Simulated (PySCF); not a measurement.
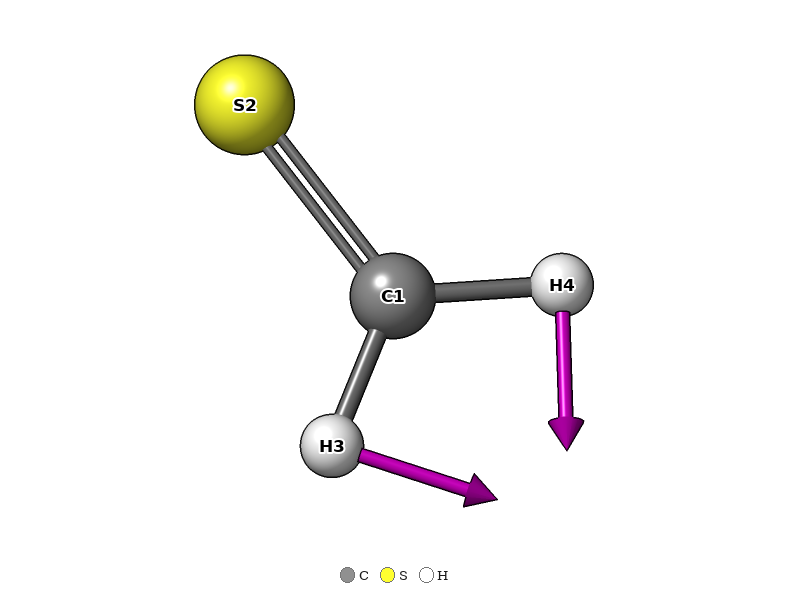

The arrows show one normal mode. Harmonic vibrations computed with RKS-based PBE, C def2-TZVP, S def2-TZVP, H def2-TZVP; non-relativistic; density fitting (PySCF 2.14.0) at a stationary point of the same level.

Describe the motion.

Answer. Mostly angle bending.

At what wavenumber does it lie?

Answer. 1441 cm⁻¹, symmetry a1 in C2v, infrared intensity 5.6 km/mol; it is mode 4 of 6 counted from the lowest.

The PySCF run behind this (4 atoms in its input) took 28 s (wall time) on 2 threads of Intel Xeon Platinum 8259CL (Skylake/Cascade Lake). The host was shared with other jobs, which can slow a run.
